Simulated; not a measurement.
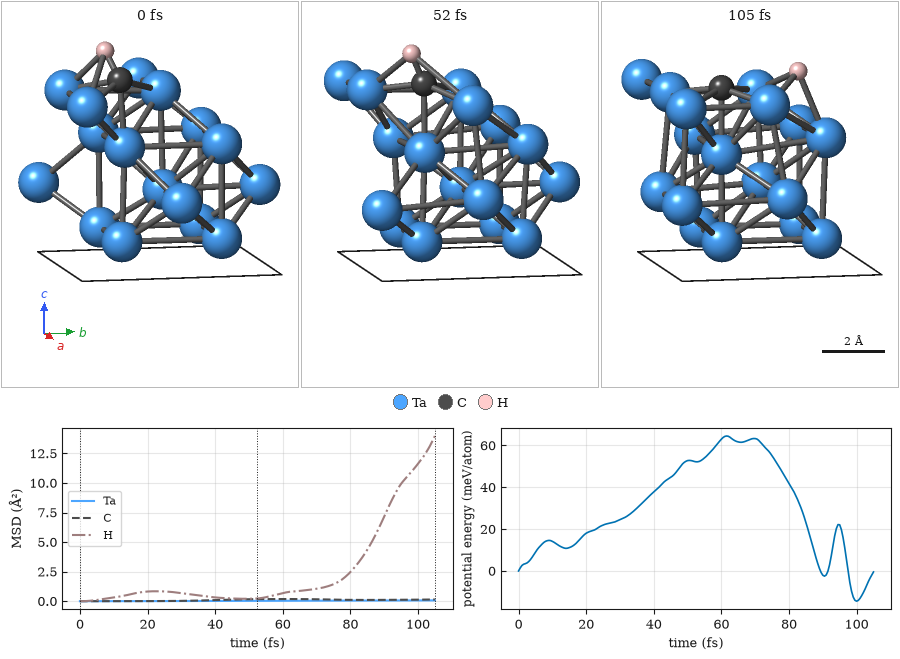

Molecular dynamics of CH on Ta(100) (18 atoms in the cell), 105 fs long. It starts from the last geometry of an earlier run, with fresh velocities. Frames and the history of the run. The picture is a ball-and-stick view of the simulation cell, with the vacuum cut short, seen slightly off an axis. Atoms that leave the cell re-enter on the other side. Bonds to atoms that aren't drawn are left out.

All numbers below come from DFT PBEsol, scalar-relativistic, plane waves, PAW. Set-up: plane-wave cutoff 420 eV; k-point mesh 3 × 3 × 1; Fermi-Dirac smearing 0.05 eV; low-accuracy preset; 4 atoms held fixed; Langevin thermostat (NVT); set temperature 1350 K; time step 0.5 fs; friction 0.01 per fs.

Question: Describe the run.

Answer: In the second half of the run the atoms are, in the root-mean-square, this far from where they began (common drift taken out): H 2.11 Å, C 0.38 Å, Ta 0.24 Å. The run lasts only 105 fs, too short to tell vibration from diffusion. Bond changes: one C–H bond breaks at about 74 fs. Over the second half the temperature averages 1301 K (spread ±136 K). The potential energy still changes at the end, so equilibrium isn't shown. The potential energy in the second half lies on average 34.6 meV per atom above the first frame.

Limits of the set-up: the program's low-accuracy preset was used; the periodic images lie only 6.6 Å apart, so the values are limited by the cell's size.

Cost: 27 min on 4 threads of AMD EPYC 7B13 (Zen 3) (shared host), peak memory 2.4 GiB.
